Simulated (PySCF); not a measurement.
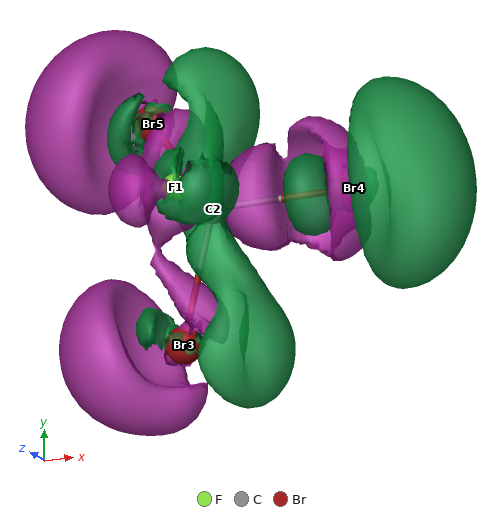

*CBr3F, SMILES `FC(Br)(Br)Br`. Change of the electron density in a uniform field of 0.21 V/Å, surfaces at ±0.0015 e/Å³ (green: gain, purple: loss).*

Level of theory: PBE0/def2-TZVP (PySCF), at a geometry from GFN2-xTB. No frequency check shows the geometry to be a minimum. A basis without diffuse functions makes polarisabilities too small. GFN2-xTB bond lengths at metals and heavier atoms can be off by up to 0.1 Å and shapes distorted, which carries into these values.

Geometry (Å), atoms numbered from 1:

```
F1      -0.0012   -0.0000    1.7702
C2      -0.0005    0.0000    0.4465
Br3     -0.6829   -1.7125   -0.1773
Br4      1.8247    0.2647   -0.1770
Br5     -1.1414    1.4478   -0.1774
```

The field was applied in both directions; the picture shows the one opposite to the script's first.

**Along which Cartesian direction does the field point?**

Along −x: electrons gather on the +x side, against the field.

**What dipole is induced, and what polarisability does it imply?**

The induced dipole is 0.82 D (along the field); α along this axis, from the fields in both directions, is 81 bohr³ (12.0 Å³).

Run time: 96 s on 1 thread of Arm Neoverse V2 (shared host), peak memory 1.1 GiB.
